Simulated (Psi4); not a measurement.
# BeI2 (SMILES [I][Be][I]) at 5 levels

Wanted: a comparison of 5 runs (HF/STO-3G, HF/def2-SVP, HF/3-21G, B2PLYP/def2-SVPD, TPSSh/def2-TZVP) of BeI2. 

The results are computed with Psi4 1.11.

2 further runs of the same task are left out: 1 that didn't finish, 1 set aside as unsound or not needed.

## 1. Starting point

BeI2 has 3 atoms, charge 0, and is taken as a singlet. SMILES: `[I][Be][I]`. Geometry: a GFN2-xTB relaxation, a rough one for these elements and not checked as a minimum.

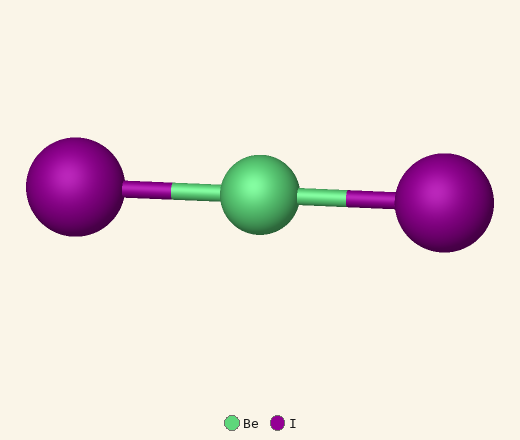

Viewed from a chosen angle; beryllium green, iodine purple.

## 2. A single-point energy at HF/STO-3G (run 1)

bei2.json reads:

```json
{
  "schema_name": "qcschema_input",
  "schema_version": 1,
  "molecule": {
    "schema_name": "qcschema_molecule",
    "schema_version": 2,
    "symbols": ["Be", "I", "I"],
    "geometry": [0.00196532, 0.00111494, 0.00145509, -0.03250329, -0.0400433, 4.15686835, 0.03053797, 0.03892836, -4.15832344],
    "molecular_charge": 0,
    "molecular_multiplicity": 1,
    "fix_symmetry": "c1"
  },
  "driver": "energy",
  "model": {
    "method": "hf",
    "basis": "STO-3G"
  },
  "keywords": {
    "puream": true,
    "e_convergence": 1e-09,
    "d_convergence": 1e-08,
    "scf_type": "pk",
    "scf_properties": ["DIPOLE", "WIBERG_LOWDIN_INDICES", "LOWDIN_CHARGES"]
  }
}
```

The run is started by

```bash
$ psi4 --qcschema bei2.json -n 1 --memory 1600MB
```

stdout:

```text
[...]
  Running in c1 symmetry.
[...]
  Nuclear repulsion =  439.764954931680904
[...]
  Multiplicity = 1
[...]
  Nalpha       = 55
  Nbeta        = 55
[...]
    Number of basis functions: 59
[...]
   @RHF iter   1: -13715.86546473696217   -2.49848e+00   5.28777e-03 ADIIS/DIIS
[...]
   @RHF iter   8: -13715.99145326108919   -2.18279e-11   3.98139e-09 DIIS
[...]
    Orbital Energies [Eh]
    ---------------------
    Doubly Occupied:
       1A   -1164.444728     2A   -1164.444258     3A   -177.184207
       4A   -177.183736     5A   -168.466366     6A   -168.465980
       7A   -168.465980     8A   -168.465901     9A   -168.465514
      10A   -168.465514    11A    -35.629732    12A    -35.629208
      13A    -32.566008    14A    -32.565544    15A    -32.563657
      16A    -32.563657    17A    -32.563198    18A    -32.563198
      19A    -23.382445    20A    -23.381993    21A    -23.381952
      22A    -23.381952    23A    -23.381500    24A    -23.381500
      25A    -23.380089    26A    -23.380089    27A    -23.379632
      28A    -23.379632    29A     -6.570229    30A     -6.569803
      31A     -5.176821    32A     -5.176400    33A     -5.167784
      34A     -5.167784    35A     -5.167357    36A     -5.167357
[...]
  @RHF Final Energy: -13715.99145326108919
   => Energetics <=
    Nuclear Repulsion Energy =            439.7649549316809043
    One-Electron Energy =              -19778.6965568636478565
    Two-Electron Energy =                5622.9401486708793527
    Total Energy =                     -13715.9914532610873721
[...]
 Multipole Moments:
 ------------------------------------------------------------------------------------
     Multipole            Electronic (a.u.)      Nuclear  (a.u.)        Total (a.u.)
 ------------------------------------------------------------------------------------
 L = 1.  Multiply by 2.5417464519 to convert [e a0] to [Debye]
 Dipole X            :         -0.0008457           -0.0007730           -0.0016187
 Dipole Y            :          0.0037960            0.0004978            0.0042938
 Dipole Z            :          0.0000000            0.0000000            0.0000000
 Magnitude           :                                                    0.0045888
[...]
```

The result, in JSON:

```text
{
 "driver": "energy",
 "model": {
  "method": "hf",
  "basis": "STO-3G"
 },
 "success": true,
 "return_result": -13715.99145326109,
 "properties": {
  "calcinfo_nbasis": 59,
  "calcinfo_nmo": 59,
  "calcinfo_nalpha": 55,
  "calcinfo_nbeta": 55,
  "calcinfo_natom": 3,
  "nuclear_repulsion_energy": 439.7649549316809,
  "return_energy": -13715.99145326109,
  "scf_one_electron_energy": -19778.696556863648,
  "scf_two_electron_energy": 5622.940148670879,
  "scf_dipole_moment": [-0.0016186863312928988, 0.004293839470850935, 8.553962558198493e-15],
  "scf_total_energy": -13715.99145326109,
  "scf_iterations": 8
 }
}
```

Wall time 1.3 s (1 thread of Intel Xeon 6975P-C (Granite Rapids), shared host); peak memory 0.21 GiB.

## 3. Energy and forces at HF/def2-SVP (core potential) (run 2)

bei2.in reads:

```
memory 1600 MB

molecule geom {
  0 1
  Be     0.00196532     0.00111494     0.00145509
  I     -0.03250329    -0.04004330     4.15686835
  I      0.03053797     0.03892836    -4.15832344
  units bohr
  symmetry c1
}

set globals {
  basis def2-SVP
  puream true
  e_convergence 1e-09
  d_convergence 1e-08
  scf_type pk
}

e_tot, wfn = gradient("scf", return_wfn=True)
oeprop(wfn, "QUADRUPOLE", "LOWDIN_CHARGES", "MULLIKEN_CHARGES")
print_variables()
```

The run is started by

```bash
$ psi4 -n 1 bei2.in bei2.out
```

bei2.out:

```text
[...]
    !!!  WARNING: ECP capability is in beta. Please check occupations closely.  !!!
[...]
  Running in c1 symmetry.
[...]
  Nuclear repulsion =  123.259249037532157
[...]
  Multiplicity = 1
[...]
  Nalpha       = 27
  Nbeta        = 27
[...]
    Number of basis functions: 61
[...]
   @RHF iter   1:  -607.91243824319008   -6.96246e+00   8.06776e-03 DIIS/ADIIS
[...]
   @RHF iter  10:  -608.05349590895958   -8.29914e-12   5.98782e-09 DIIS
[...]
  @RHF Final Energy:  -608.05349590895958
   => Energetics <=
    Nuclear Repulsion Energy =            123.2592490375321574
    One-Electron Energy =               -1300.6402649290780573
    Two-Electron Energy =                 569.3275199825864092
    Total Energy =                       -608.0534959089595759
[...]
  -Total Gradient:
     Atom            X                  Y                   Z
    ------   -----------------  -----------------  -----------------
       1       -0.000034395198     0.000541413345     0.000000000013
       2        0.000045166604     0.002224695253     0.000000000147
       3       -0.000010771407    -0.002766108598    -0.000000000160
[...]
 Multipole Moments:
 ------------------------------------------------------------------------------------
     Multipole            Electronic (a.u.)      Nuclear  (a.u.)        Total (a.u.)
 ------------------------------------------------------------------------------------
 L = 1.  Multiply by 2.5417464519 to convert [e a0] to [Debye]
 Dipole X            :          0.0058599           -0.0072814           -0.0014215
 Dipole Y            :         -0.0003992            0.0046891            0.0042898
 Dipole Z            :          0.0000000            0.0000000            0.0000000
 Magnitude           :                                                    0.0045192
 L = 2.  Multiply by 1.3450342976 to convert [e a0^2] to [Debye ang]
 Quadrupole XX       :        -45.1278639            0.1102768          -45.0175871
 Quadrupole XY       :         -9.7825146            9.7608312           -0.0216834
[...]
  Mulliken Charges: (a.u.)
   Center  Symbol    Alpha    Beta     Spin     Total
       1    BE     1.73134  1.73134  0.00000  0.53733
       2     I    12.63405 12.63405  0.00000 -0.26810
       3     I    12.63461 12.63461  0.00000 -0.26922
   Total alpha = 27.00000, Total beta = 27.00000, Total charge = -0.00000
  Lowdin Charges: (a.u.)
   Center  Symbol    Alpha    Beta     Spin     Total
       1    BE     2.05069  2.05069  0.00000 -0.10138
       2     I    12.47430 12.47430  0.00000  0.05139
       3     I    12.47501 12.47501  0.00000  0.04999
[...]
```

Run time: 3.3 s. Hardware: 1 thread of Intel Xeon 6975P-C (Granite Rapids), shared host; peak memory 0.21 GiB.

Runs 3 to 4 aren't shown in full; the table further down has their settings and results.

## 4. Energy and forces at TPSSh/def2-TZVP (core potential) (run 5)

job.inp reads:

```
memory 1.6 GB

molecule mol {
  Be     0.001040     0.000590     0.000770
  I     -0.017200    -0.021190     2.199720
  I      0.016160     0.020600    -2.200490
  units angstrom
  symmetry c1
}

set basis def2-TZVP
set reference rks
set puream true
set e_convergence 1e-09
set d_convergence 1e-08
set scf_type pk
set dft_radial_points 99
set dft_spherical_points 590

e_tot, wfn = gradient('tpssh', return_wfn=True)
oeprop(wfn, 'MAYER_INDICES', 'LOWDIN_CHARGES', 'QUADRUPOLE')
```

The run is started by

```bash
$ psi4 -i job.inp -o job.out -n 1
```

job.out:

```text
[...]
    !!!  WARNING: ECP capability is in beta. Please check occupations closely.  !!!
[...]
  Running in c1 symmetry.
[...]
  Nuclear repulsion =  123.259248971217318
[...]
  Multiplicity = 1
[...]
  Nalpha       = 27
  Nbeta        = 27
[...]
    Number of basis functions: 119
[...]
   @RKS iter   1:  -609.58897791940001   -4.17448e+00   9.64168e-03 ADIIS/DIIS
[...]
   @RKS iter  11:  -610.10416416301234   -5.00222e-12   9.54795e-09 DIIS
[...]
  @RKS Final Energy:  -610.10416416301234
   => Energetics <=
    Nuclear Repulsion Energy =            123.2592489712173176
    One-Electron Energy =               -1301.2101954737827327
    Two-Electron Energy =                 610.4955624616463865
    DFT Exchange-Correlation Energy =     -42.6487801220934344
    Empirical Dispersion Energy =           0.0000000000000000
    VV10 Nonlocal Energy =                  0.0000000000000000
    Total Energy =                       -610.1041641630123422
[...]
  -Total Gradient:
     Atom            X                  Y                   Z
    ------   -----------------  -----------------  -----------------
       1       -0.000039544587     0.000474153664    -0.000000000000
       2        0.000103481898     0.007177534432     0.000000000002
       3       -0.000063630917    -0.007651741765    -0.000000000002
[...]
 Multipole Moments:
 ------------------------------------------------------------------------------------
     Multipole            Electronic (a.u.)      Nuclear  (a.u.)        Total (a.u.)
 ------------------------------------------------------------------------------------
 L = 1.  Multiply by 2.5417464519 to convert [e a0] to [Debye]
 Dipole X            :          0.0062465           -0.0072813           -0.0010348
 Dipole Y            :         -0.0006360            0.0046891            0.0040531
 Dipole Z            :          0.0000000           -0.0000000            0.0000000
 Magnitude           :                                                    0.0041831
 L = 2.  Multiply by 1.3450342976 to convert [e a0^2] to [Debye ang]
 Quadrupole XX       :        -44.3261604            0.1102769          -44.2158836
 Quadrupole XY       :         -9.7602686            9.7608330            0.0005644
[...]
```

Run time: 25 s. Hardware: 1 thread of Intel Xeon 6975P-C (Granite Rapids), shared host; peak memory 0.7 GiB.

## 5. Overview of the runs

```tsv
run	level	task	core potential	energy (Eh)	dipole moment (D)	HOMO energy (eV)	LUMO energy (eV)	wall time
1	HF/STO-3G	energy	none	-13715.991453	0.01	-7.89	5.37	1.3 s
2	HF/def2-SVP (core potential)	gradient	def2	-608.053496	0.01	-10.36	1.76	3.3 s
3	HF/3-21G	gradient	none	-13789.287843	0.01	-10.28	1.82	2.8 s
4	B2PLYP/def2-SVPD (core potential, density fitting for correlation)	energy	def2	-609.668819	–	-8.81	-0.11	4.5 s
5	TPSSh/def2-TZVP (core potential)	gradient	def2	-610.104164	0.01	-7.40	-1.39	25 s
```

## 6. Summary of results

| quantity | value |
| --- | --- |
| run 5: total energy | -610.10416 Eh |
| run 5: dipole moment | 0.01 D |
| run 5: HOMO energy | -7.40 eV |
| run 5: LUMO energy | -1.39 eV |
| run 5: HOMO–LUMO gap | 6.01 eV |
| run 5: largest force on an atom | 0.393 eV/Å |

In words: The HOMO–LUMO gap runs from 6.01 eV (TPSSh/def2-TZVP) to 13.26 eV (HF/STO-3G). The two ends differ in method and basis and core potential. Totals of different functionals can't be ranked against each other. Some runs of one species differ in core potentials or relativity; totals across that change don't compare. In run 1 the basis is minimal, so the values are rough. In runs 1, 3 relativity is left out where basis or elements ask for it. All runs together took 37 s, the longest 25 s.
